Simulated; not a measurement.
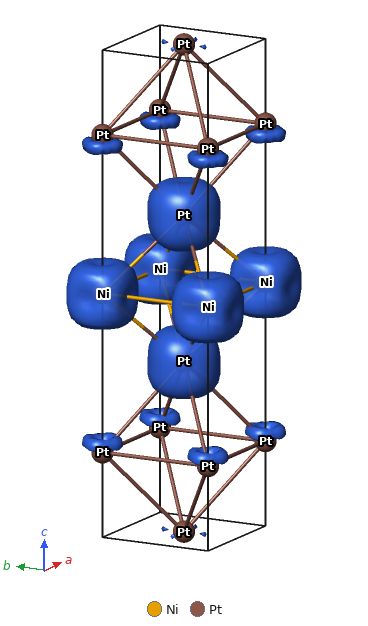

Figure. NiPt$_{5}$. Isosurface of the spin density (up minus down) at +0.03 e/Å³ (blue), seen at an oblique angle. Sticks mark near contacts.

Space group P4/mmm; a structure generated by program, which may or may not match a known phase; computed pressure about −10 GPa in this cell; spin-polarised.

Method: DFT PBEsol, scalar-relativistic, plane waves, PAW.

Core electrons are frozen (PAW), and the valence fields are smoothed inside the atomic spheres.

Where is the spin, and how is it ordered?

The largest spin moments sit on Ni: +0.7 μB in one cell of 6 atoms, with smaller moments on other sites: Pt (up to +0.23 μB): parallel main moments, as they must be, since the calculation's own cell holds one magnetic site. The cell of the calculation (6 atoms) carries 1.4 μB of net spin moment.

The PBEsol single point behind this (6 atoms in its input) took 9.2 min of wall time on one thread of Intel Xeon at 2.5 GHz (Skylake/Cascade Lake), with a peak memory of 1.1 GiB. The host was shared, and the program was a development build.
